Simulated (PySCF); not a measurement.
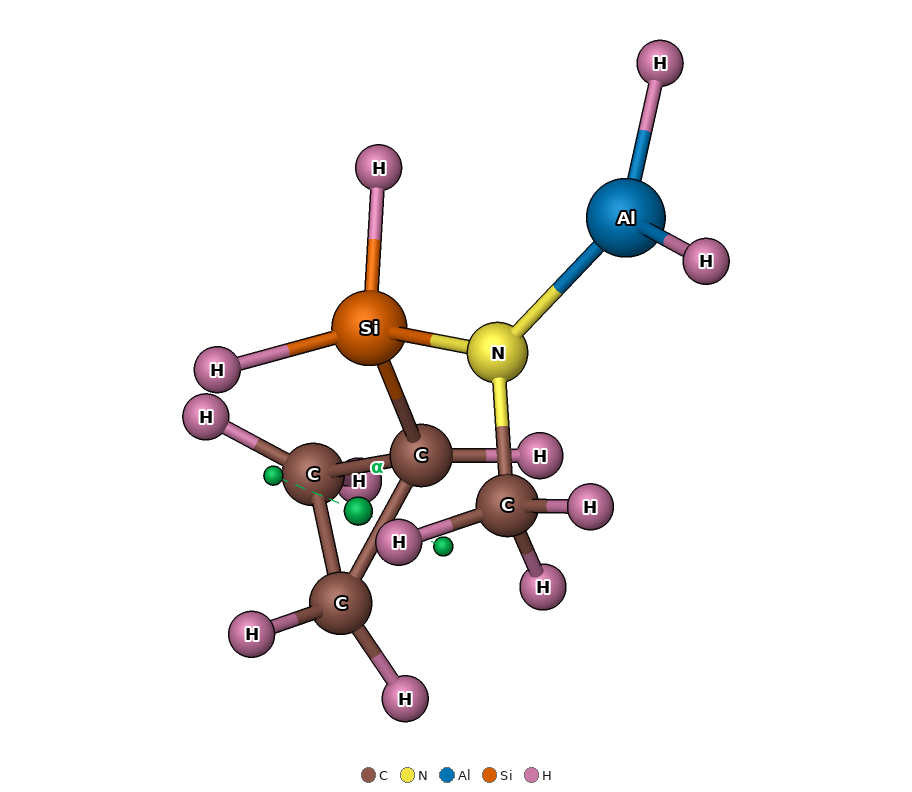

The small points mark where nucleus-independent chemical shifts (NICS) were computed: at the centre of each lettered ring and 1 Å above and below it. Computed geometry: GFN2-xTB optimisation. No frequency run is at hand to confirm it as a minimum. Method: GIAO PBE0/pcSseg-1 NMR shielding, non-relativistic, gas phase (PySCF 2.14.0).

Give NICS(0), NICS(1) and the out-of-plane component NICS(1)zz for each ring (means of the two sides).

| ring | members | NICS(0) | NICS(1) | NICS(1)zz |
| --- | --- | --- | --- | --- |
| α | C3 | −45.5 | −8.9 | −23.8 |

Values in ppm.

The geometry is semi-empirical. Around Al, Si such bond lengths and angles can be off by a tenth of an ångström or more and by several degrees, and values that hang on the shape move with them.

The PBE0/pcSseg-1 NMR shielding run behind this (19 atoms in its input) took 60 s on one thread of Arm Neoverse N1, with a peak memory of 0.86 GiB. The host was shared, so the time is rough.
